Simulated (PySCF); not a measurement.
C4H11N (SMILES CCN(C)C)

The calculation's input:

```
{"job": {"kind": "sp", "xc": "wB97X", "basis": "def2-TZVP", "d3": "d3bj", "grid": 2}, "charge": 0, "multiplicity": 1}
C      1.581330    -0.807234     0.077138
C      0.815193     0.225650    -0.748959
N     -0.538794     0.523157    -0.333974
C     -1.468800    -0.562371    -0.486031
C     -0.647456     1.192008     0.933685
H      1.082189    -1.788718     0.070445
H      1.689613    -0.493285     1.127018
H      2.593844    -0.949441    -0.330648
H      1.378634     1.175141    -0.754067
H      0.776359    -0.108769    -1.800535
H     -1.327734    -1.397141     0.237663
H     -1.391935    -0.985334    -1.500283
H     -2.499573    -0.194188    -0.356380
H     -0.414067     0.552674     1.815320
H      0.032134     2.058517     0.962188
H     -1.673786     1.569367     1.071926
```

Launched as:

```sh
OMP_NUM_THREADS=1 python redox_run.py task.json out
```

Geometry: PBE0-D3(BJ)/def2-SVP.

Theory: DFT single point, gas phase, functional wB97X (PySCF).

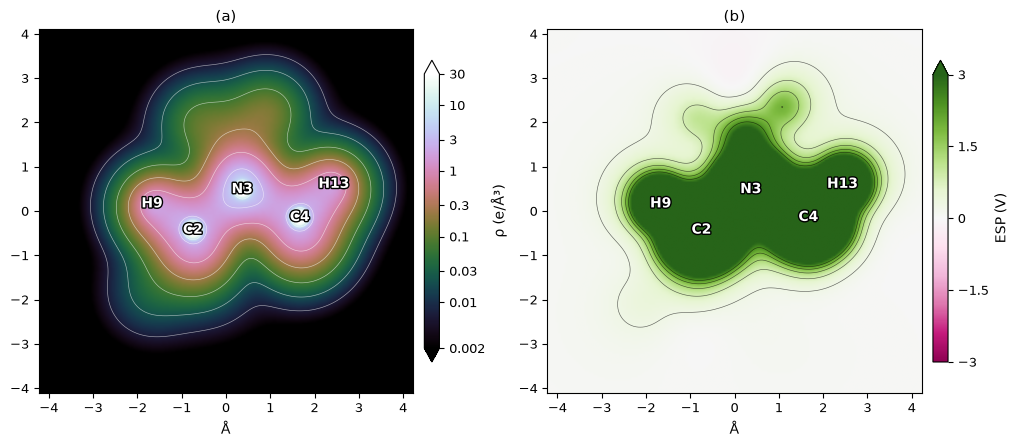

Figure 1. (a) electron density; (b) molecular electrostatic potential on the plane of atoms C2, N3 and C4.

Q: What does the map show?

A: Atoms in the plane: C, N and H. C–N (1.45 Å): ρ is about 2 e/Å³ halfway. C–H (1.10 Å): ρ is about 2 e/Å³ halfway. The potential has no marked negative region in this plane.

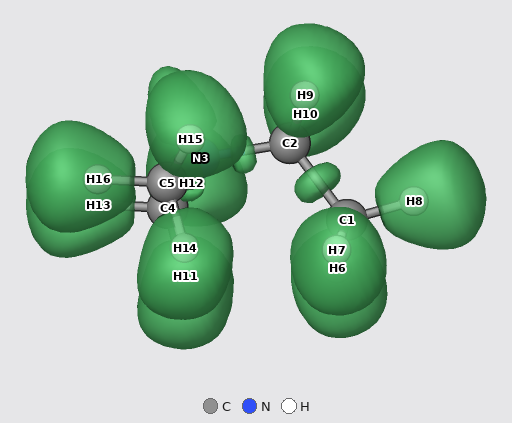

Figure 2. Isosurface of the electron localisation function at 0.85 (green), seen from one side. Only the valence region is drawn (cores and ρ < 0.01 e/Å³ removed).

Q: What do the ELF domains correspond to?

A: The ELF exceeds this value in one region between bonded C–C atoms (shared pairs), three regions between bonded C–N atoms (shared pairs), eleven regions around hydrogen nuclei and one lobe on N, pointing away from the bonds (lone pairs). Along the contacts the grid gives the following. C–N (1.44 Å): the ELF peaks at about 0.95 between the atoms: localised, covalent bonding. C–C (1.53 Å): the ELF peaks at about 0.95 between the atoms (a covalent bond).

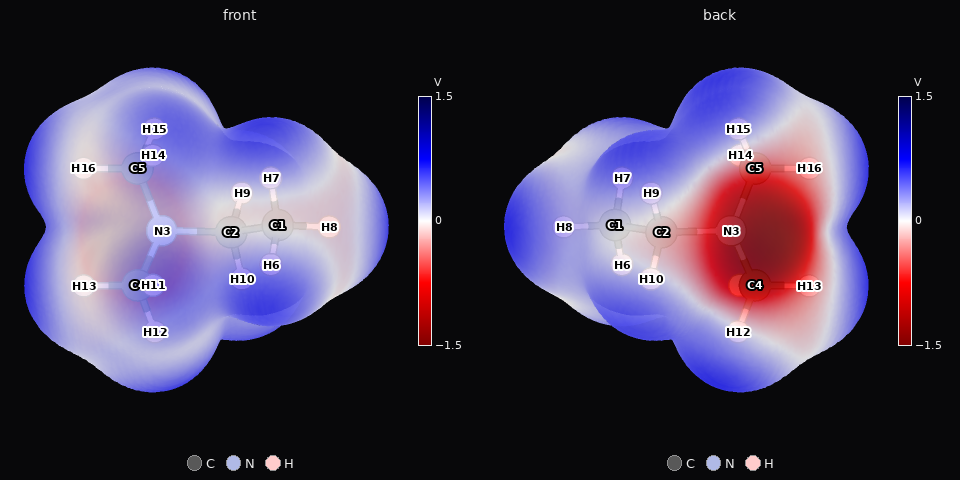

Figure 3. The molecular electrostatic potential painted on the density surface at 0.002 e/bohr³, seen from the front and from behind; red is negative and blue positive.

Q: Describe the electrostatic potential map.

A: The most negative region (about −1.5 V, or −35 kcal/mol for a unit charge) lies over N3, the most positive (about +0.6 V, or +14 kcal/mol for a unit charge) over the H atoms. N3 is a likely acceptor of a hydrogen bond.

Q: What dipole moment does the calculation give?

A: Its dipole moment is 0.52 D.

Time and hardware: the PySCF run behind this (16 atoms in its input) needed 14 s of wall time on one thread of Arm Neoverse V2, with a peak memory of 0.74 GiB. The host was shared, so the time is rough.
